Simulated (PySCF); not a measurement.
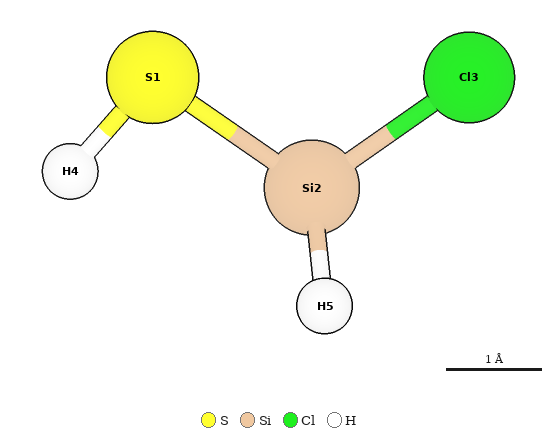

Fig. 1: The structure (ball-and-stick view, seen at a tilt; atoms are numbered from 1 in the order of the input).

**SiH$_{2}$SCl (charge +1): single-point calculation**

- system: SiH$_{2}$SCl, charge +1
- method: BP86/cc-pVTZ, RKS (PySCF 2.14.0)

The geometry is that of the parent species in another charge or spin state. The geometry comes from this level: PBE0-D4/def2-TZVP.

### The input (job.py)
```python
from pyscf import gto, dft

mol = gto.Mole()
mol.atom = 'mol.xyz'
mol.verbose = 3
mol.charge = 1
mol.spin = 0
mol.basis = 'cc-pvtz'
mol.max_memory = 1860
mol.build()

calc0 = dft.RKS(mol, xc='bp86')
calc0.conv_tol = 0.001
calc0.grids.level = 4
calc0.kernel()

energy = calc0.e_tot
print(f'total energy: {energy:.8f} hartree')
```

### File mol.xyz
```
5

S     -1.489500     0.144700    -0.110400
Si     0.633500     0.085900    -0.296400
Cl     1.324100     1.826800     0.545500
H     -1.633000    -1.077000    -0.655900
H      1.214800    -1.053900     0.475800
```

Launch command:
```bash
OMP_NUM_THREADS=1 python job.py
```

### Log
```
converged SCF energy = -1148.97756538556
total energy: -1148.97756539 hartree
```

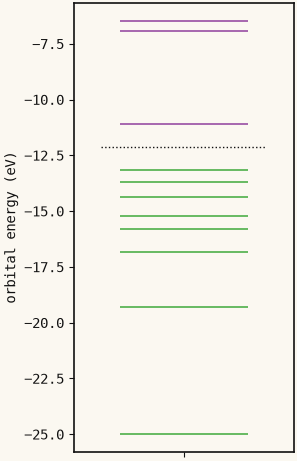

Fig. 2: Orbital energies near the frontier; the dotted line parts filled from empty levels, and levels within 0.02 eV of each other stand side by side. Highest filled −13.18 eV, lowest empty −11.11 eV, 2.07 eV apart.

### Results in brief

```csv
quantity,value
outcome,converged
total energy,−1148.977565 hartree
basis functions,130
HOMO,−13.18 eV
LUMO,−11.11 eV
hardware,"1 thread of Arm Neoverse V1, 24 GiB of memory available, shared host"
wall time,11 s
peak memory,0.74 GiB
```

### Notes

The record of the run, not the program, notes: dipole of an ion depends on the origin.
